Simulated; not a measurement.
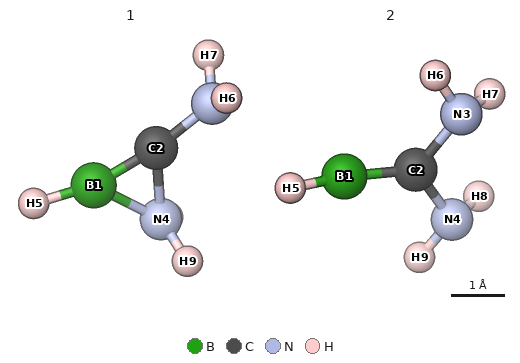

Two geometries of CH5BN2, drawn at one scale. One is the start of a relaxation, the other its converged end. A ball-and-stick model, seen at a tilt.

Theory: RKS B3LYP/def2-SVP. (no spin polarisation; force threshold 0.015 eV/Å; at most 40 steps)

Question: Which geometry has the lower energy?

Answer: Structure 1 is the relaxed one. The run was meant to prepare an end point of a later path (torsion) calculation, from a guessed geometry; whether the relaxed structure still is that end point isn't judged here. After 26 accepted moves (30 points after the start) the energy has fallen by 0.798 eV. Largest force component: 1.1 eV/Å at the start, 0.0079 eV/Å at the end. The line search rejected the trial steps at points 3, 8, 18, 22 of the run, counted from 0. H6 moves most after the best rigid fit: 1.12 Å. By element the largest moves are H 1.12 Å, N 0.59 Å, B 0.49 Å, C 0.42 Å. Near-neighbour distances that change, for instance: B1–N4 2.502 → 1.596 Å, C2–N4 1.425 → 1.576 Å, C2–N3 1.423 → 1.375 Å, B1–H5 1.147 → 1.192 Å. Among the angles between lasting bonds that change: B1–C2–N4 124.0° → 64.9°, B1–C2–N3 124.9° → 170.7°, N3–C2–N4 111.0° → 124.4°.

The B3LYP/def2-SVP relaxation behind this (9 atoms in its input) took 72 s on one thread of Arm Neoverse V2, with a peak memory of 0.15 GiB. Command: `dft run input.yaml --threads 1 --pin off --max-ram 2048MiB --backend cpu --events-out ev --progress --plain --runs-dir out`. The host was shared with other jobs. The program was a development build.
